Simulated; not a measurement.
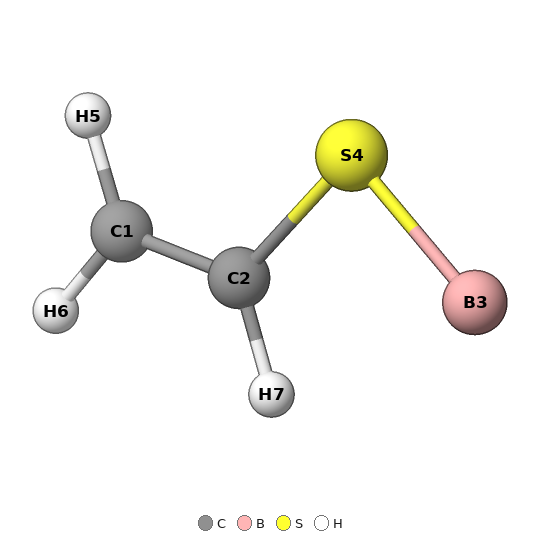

The atoms are numbered. The computed structure is the end point of a PBE0-D4/def2-TZVP optimisation. No frequency run is at hand to confirm it as a minimum.

Which atoms are bonded, and how long are the bonds?

```json
{"bond": "C1–C2", "length (Å)": "1.325"}
{"bond": "C1–H5", "length (Å)": "1.083"}
{"bond": "C1–H6", "length (Å)": "1.084"}
{"bond": "C2–S4", "length (Å)": "1.766"}
{"bond": "C2–H7", "length (Å)": "1.087"}
{"bond": "B3–S4", "length (Å)": "1.810"}
```

Run time: the PBE0-D4/def2-TZVP run behind this (7 atoms in its input) needed 19 s (wall time) on 2 threads of AMD EPYC 7R43. The host was shared, and the program was a development build.
